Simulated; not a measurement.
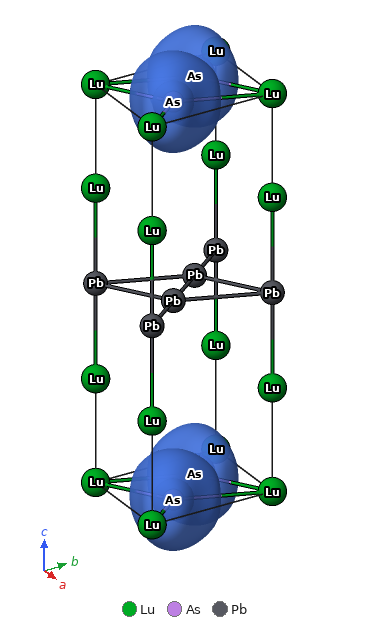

The picture shows: Lu3As2Pb3. Isosurface of the ELF at 0.55 (blue), seen slightly off an axis. Only the valence region is drawn (cores and ρ < 0.01 e/Å³ removed). Sticks mark near contacts.

Space group P6/mmm; a structure generated by program, which may or may not match a known phase; computed without spin polarisation.

All numbers below come from DFT PBE, scalar-relativistic, plane waves, PAW.

Core electrons are frozen (PAW), and the valence fields are smoothed inside the atomic spheres.

Question: Identify the bonds, lone pairs and shells in this picture.

Answer: At this value the surface marks out two regions wrapped around As (the valence shell of each), counted in one cell of 8 atoms. Any copies at cell faces, edges or corners count once.

Values along some short contacts:
Lu–Pb (2.93 Å): the ELF reaches about 0.50 near the midpoint. Lu–As (3.11 Å): the ELF peaks at about 0.70 in the valence shell of As, 1.2 Å from its nucleus, and is about 0.35 at the midpoint.

The PBE single point behind this (8 atoms in its input) took 5.4 min (wall time) on one thread of Arm Neoverse V1, with a peak memory of 2 GiB. The host was shared with other jobs. The program was a development build.
